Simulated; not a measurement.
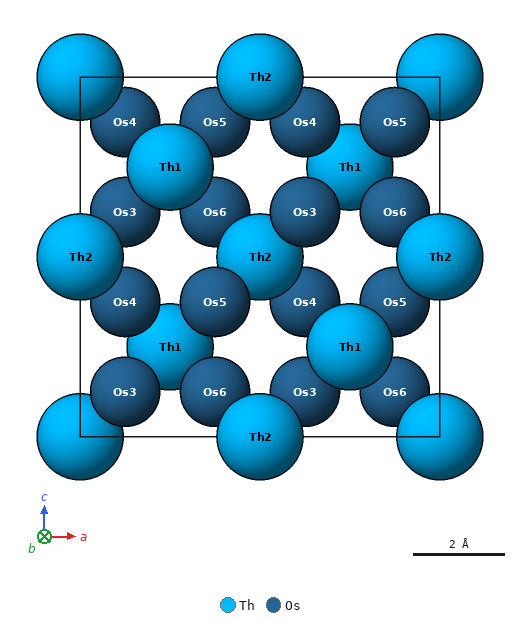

Fig. 1: The input geometry (spheres-only view of the cell 4 times as large as that of the calculation, set on its symmetry axes, along the b axis; atoms are numbered from 1 in the order of the input).

# Single-point calculation, with input and output: ThOs₂

System: ThOs₂ (Fd-3m, 6 atoms in the cell).
Method: DFT PBEsol, scalar-relativistic, plane waves, PAW, no spin polarisation.

Figures and captions count atoms from 1; the log counts them from 0 in places.

### Input file
```yaml
crystal:
  lattice:
    - [0.0, 3.9751005885, 3.9751005885]
    - [3.9751005885, 0.0, 3.9751005885]
    - [3.9751005885, 3.9751005885, 0.0]
  atoms:
    - { symbol: Th, position: [0.75, 0.75, 0.75] }
    - { symbol: Th, position: [0.5, 0.5, 0.5] }
    - { symbol: Os, position: [0.125, 0.125, 0.125] }
    - { symbol: Os, position: [0.625, 0.125, 0.125] }
    - { symbol: Os, position: [0.125, 0.625, 0.125] }
    - { symbol: Os, position: [0.125, 0.125, 0.625] }
basis:
  ecutwfc: 420
  ecutrho_ratio: 4
kpoints:
  mp_grid: { grid: [6, 6, 6] }
hamiltonian:
  xc: pbesol
scf:
  occupations: { method: gaussian, width: 0.05 }
output:
  forces: true
  stress: true
  eigenvalues: true
```

Hardware: 8 threads of Arm Neoverse V2, 24 GiB of memory available, shared host.

Run as:
```bash
dft run input.yaml --threads 8 --pin off --max-ram 12288MiB --backend cpu --events-out ev --progress --plain --runs-dir out
```

### Output
```
Engine: dft, aarch64-unknown-linux-gnu
Pseudopotentials: kind: paw
Pseudopotential: Th, paw, valence charge 12, recommended cutoff 420 eV (normal), Th.paw
Pseudopotential: Os, paw, valence charge 16, recommended cutoff 420 eV (normal), Os.paw
Functional definition: PBEsol
  exchange = pbesol_x
  correlation = pbesol_c
Crystal: 6 atoms, lattice volume = 125.625 Å³
Basis set: ecut = 420 eV, 2445 PW (Γ), exchange–correlation on 80×80×80 points (8 copies of the dense FFT grid, shifted against one another)
Bands: 53, of which v1, the nominal top of the filled ones, is band 44 counted from 1 (43 counted from 0)
Symmetry: 48 space group operations
Space group: Fd-3m (ITA 227), of the structure as read, at distance tolerance 5.0e-5 Å
k-points: 16 of 216
Non-local potential: Th, projectors of the file, l = 0: 3, l = 1: 2, l = 2: 2, l = 3: 3
Non-local potential: Os, projectors of the file, l = 0: 3, l = 1: 2, l = 2: 2, l = 3: 1
PAW form: soft (Blöchl's): semilocal exchange-correlation on the pseudo side does not see the compensation charge
PAW frozen core: Th, regenerated for the run's functional, and the local potential with it (the file was generated under x = pbe(κ = 0.804, μ = 0.2195149727645171), c = pbe(β = 0.06672455060314922))
PAW frozen core: Os, regenerated for the run's functional, and the local potential with it (the file was generated under x = pbe(κ = 0.804, μ = 0.2195149727645171), c = pbe(β = 0.06672455060314922))
PAW one-centre angular grid: Th, 590 points (default); XC on 64 Gauss nodes
PAW one-centre angular grid: Os, 590 points (default); XC on 64 Gauss nodes
Initial density: superposition of atomic densities (neutral atoms: chi_scale 0, normalization atom), corrected by the library's trained network
Initial wavefunctions: pseudopotential atomic-orbital guess
Functional: x = pbesol(κ = 0.804, μ = 0.12345679012345678), c = pbesol(β = 0.046)
SCF iter   1: F=—  HF=-71116.678162 eV  |F-HF|=—  |Δ(HF+E_count)|=         —  Δρ=6.08e-3  dr2=6.86e-2  ethr=1.77e-3  ⟨swp⟩=6.8  Hψ=3134  notcnv=0
preconditioner: auto → Kerker (q_TF=auto, 2.571 Å⁻¹)  [metal: Δε(μ)=0.038 eV  Ē_g=7.285 eV  σ=0.050 eV  W_gap=0.39  n_scr=26 (ndim 8)  ℏωp=23.9 eV  f_vac=0.000  D(μ)=6.24/eV (n_scr^D=58)]
SCF iter   2: F=—  HF=-71116.672799 eV  |F-HF|=—  |Δ(HF+E_count)|=   5.36e-3  Δρ=3.24e-3  dr2=1.59e-2  ethr=7.79e-5  ⟨swp⟩=1.8  Hψ=1077  notcnv=0  defer=10
SCF iter   3: F=—  HF=-71116.670867 eV  |F-HF|=—  |Δ(HF+E_count)|=   1.93e-3  Δρ=8.88e-4  dr2=2.00e-3  ethr=1.80e-5  ⟨swp⟩=2.0  Hψ=1105  notcnv=0  defer=10
SCF iter   4: F=—  HF=-71116.670682 eV  |F-HF|=—  |Δ(HF+E_count)|=   1.85e-4  Δρ=3.44e-4  dr2=1.57e-4  ethr=2.27e-6  ⟨swp⟩=2.0  Hψ=1079  notcnv=0  defer=10
SCF iter   5: F=—  HF=-71116.670656 eV  |F-HF|=—  |Δ(HF+E_count)|=   2.61e-5  Δρ=1.41e-4  dr2=2.89e-5  ethr=1.79e-7  ⟨swp⟩=1.3  Hψ=891  notcnv=0  defer=10
SCF iter   6: F=—  HF=-71116.670640 eV  |F-HF|=—  |Δ(HF+E_count)|=   1.66e-5  Δρ=3.19e-5  dr2=1.54e-6  ethr=3.29e-8  ⟨swp⟩=2.1  Hψ=1085  notcnv=0  defer=10
SCF iter   7: F=-71116.670639 eV  HF=-71116.670639 eV  |F-HF|=5.17e-8  |Δ(HF+E_count)|=   1.99e-7  Δρ=6.41e-6  dr2=6.37e-8  ethr=1.14e-10  ⟨swp⟩=10.4  Hψ=3771  notcnv=0
SCF 1 converged in 7 iterations: F = -71116.670639 eV  dr2 = 6.37e-8
  greatest PAW one-centre occupation: 1.000 electrons in one spin orbital (limit 2), on the Os atom at site 5 (counted from 0), in its partial waves of l = 0
```

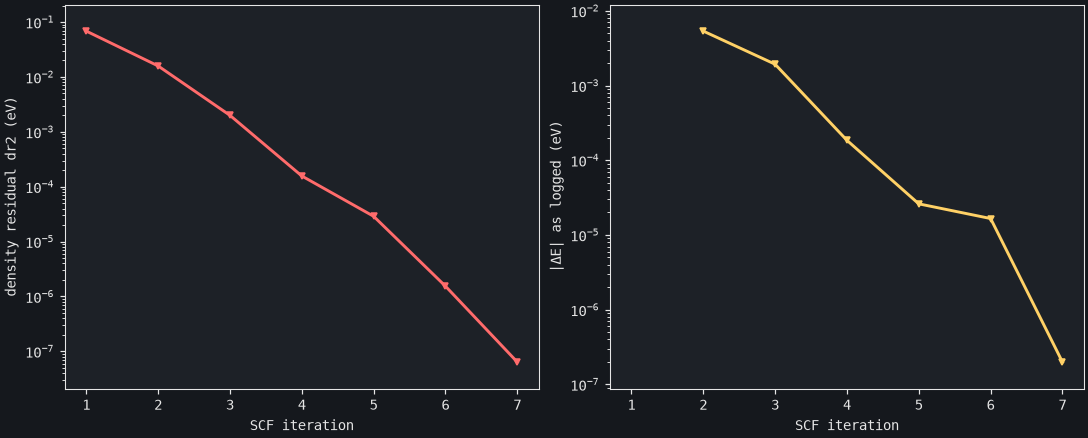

Fig. 2: Convergence of the self-consistent field: density residual dr2 and size of the energy change against the SCF iteration. The residual falls at every step.

```
SCF converged after 7 iterations
Free energy (F): -71116.670639 eV
Harris-Foulkes:  -71116.670639 eV  (|F-HF|=5.17e-8)
Internal energy: -71116.661259 eV  (E = F + TS)
E sigma→0 (E₀):  -71116.665949 eV
Entropy (-TS):   -0.009381 eV (-1.563 meV/atom)
Fermi energy:    18.952407 eV
--- Per-component energies (eV) ---
  E_band       = -573.954326
  E_kinetic    = 2683.400162
  E_local      = -5714.359110  (includes V_loc(G=0)·N_el)
  E_nonlocal   = 323.496197
  E_hartree    = 2277.431326
  E_xc         = -1825.181349
  E_vxc        = -1480.441171  (∫ρ·V_xc dr)
  E_paw        = -59265.492601  (= ΣΔE_a)
  E_vpaw       = -940.933397  (= ΣTr[D̂ρ^β])
  E_aug_tail   = -0.000301  (compensation charges beyond the density's cutoff)
  E_ewald      = -9597.221972
  E_core_change = 1.266389  (= ΣΔE_core)
  E_smearing   = -0.009381  (= −TS)
  E_closure    = -0.000000  (closes the sum)
  Σ components = -71116.670639   (vs F -71116.670639, Δ=0.00e0)
--- Forces (eV/Å), atoms counted from 1 ---
  atom   1  Th     0.00000000     0.00000000     0.00000000
  atom   2  Th    -0.00000000     0.00000000     0.00000000
  atom   3  Os     0.00000000    -0.00000000     0.00000000
  atom   4  Os     0.00000000    -0.00000000    -0.00000000
  atom   5  Os     0.00000000    -0.00000000     0.00000000
  atom   6  Os     0.00000000    -0.00000000     0.00000000
  max |Σ_I F_I| component: 2.60e-18 eV/Å
--- Stress (GPa, compression-positive) ---
      -21.407994      -0.000000      -0.000000
       -0.000000     -21.407994      -0.000000
        0.000000       0.000000     -21.407994
  P = ⅓ Tr σ = -21.4080 GPa (-214.080 kbar)
--- Band table (eV; the first three rows and the last of 16) ---
  k-point 0: bands = ["-66.9104", "-66.8710", "-66.8710", "-66.8710", "-26.7797", "-26.4110", "-26.4110", "-26.4110", "-26.2693", "-26.2693", "-26.0863", "-26.0863", "-26.0863", "-26.0592", "-26.0592", "-26.0592", "-20.3093", "-20.0710", "1.2872", "1.2872", "1.2872", "2.1919", "2.1919", "2.1919", "10.9257", "13.6931", "13.9270", "13.9270", "13.9270", "15.5519", "15.5519", "16.3056", "16.3056", "16.3056", "17.5741", "17.5741", "18.3280", "18.3280", "18.3280", "18.7185", "18.7185", "18.7185", "18.8042", "18.8042", "19.2695", "19.2695", "19.2695", "19.4783", "20.6366", "20.7847", "20.7847", "20.7847", "20.9756"]
  k-point 1: bands = ["-66.9084", "-66.8729", "-66.8710", "-66.8710", "-26.7547", "-26.4083", "-26.4003", "-26.4003", "-26.2632", "-26.2632", "-26.1167", "-26.0940", "-26.0940", "-26.0690", "-26.0690", "-26.0592", "-20.2966", "-20.0831", "1.2698", "1.2698", "1.2983", "2.1578", "2.2172", "2.2172", "11.2608", "13.8508", "14.0466", "14.0466", "14.1534", "15.6289", "15.6289", "15.9334", "16.1000", "16.1000", "17.6389", "17.6389", "17.9380", "18.2785", "18.2785", "18.5129", "18.5722", "18.5722", "18.5988", "18.9188", "18.9188", "19.0867", "19.1626", "19.1626", "20.6229", "20.6229", "20.7277", "20.9852", "21.1683"]
  k-point 2: bands = ["-66.9037", "-66.8776", "-66.8710", "-66.8710", "-26.6978", "-26.3977", "-26.3789", "-26.3789", "-26.2396", "-26.2396", "-26.1896", "-26.1337", "-26.1337", "-26.0757", "-26.0757", "-26.0592", "-20.2662", "-20.1122", "1.2382", "1.2382", "1.2653", "2.1641", "2.2642", "2.2642", "12.0588", "14.0030", "14.3046", "14.3046", "14.8890", "15.2434", "15.8349", "15.8349", "15.9972", "15.9972", "16.8145", "17.2743", "17.2743", "17.2802", "17.6774", "17.6774", "18.4007", "18.5897", "18.5897", "18.9519", "18.9519", "19.0716", "19.4628", "19.4628", "20.6067", "20.6067", "20.7395", "21.1318", "21.3484"]
  k-point 15: bands = ["-66.8907", "-66.8907", "-66.8710", "-66.8710", "-26.5374", "-26.5374", "-26.3079", "-26.3079", "-26.2358", "-26.2358", "-26.1984", "-26.1984", "-26.1367", "-26.1367", "-26.0885", "-26.0885", "-20.1884", "-20.1884", "1.0891", "1.0891", "1.7238", "1.7238", "2.4163", "2.4163", "13.5097", "13.5097", "15.1218", "15.1218", "15.3574", "15.3574", "15.6734", "15.6734", "16.1379", "16.1379", "16.3363", "16.3363", "16.6599", "16.6599", "17.0043", "17.0043", "17.8260", "17.8260", "18.3059", "18.3059", "19.2168", "19.2168", "19.8413", "19.8413", "20.6179", "20.6179", "20.9618", "20.9618", "21.2118"]
```

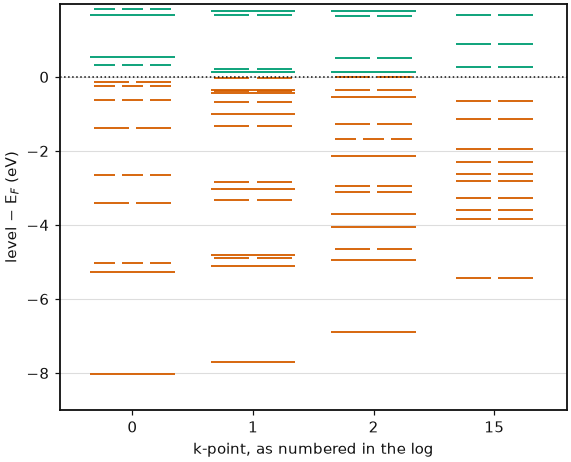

Fig. 3: Kohn–Sham levels near the Fermi level (dotted) at the few k-points that the log prints; levels within 0.02 eV of each other stand side by side. The system is metallic on the full mesh.

### Results in brief

| quantity | value |
| --- | --- |
| outcome | converged |
| space group (tolerance 0.01 Å) | Fd-3m (227) |
| electrons treated | 88 |
| free energy | −71116.6706 eV |
| Fermi energy | 18.952 eV |
| gap on the k-point mesh | none (metallic) |
| pressure | −21.41 GPa |
| largest force (length of the vector) | under 0.001 eV/Å |
| wall time | 1.4 s (CPU time 6.2 s) |
| peak memory | 0.65 GiB |

### Remarks

Spin–orbit coupling is left out, which matters for Os and Th. The cell is under a tension of 21 GPa at this level, so it is not at its equilibrium volume.
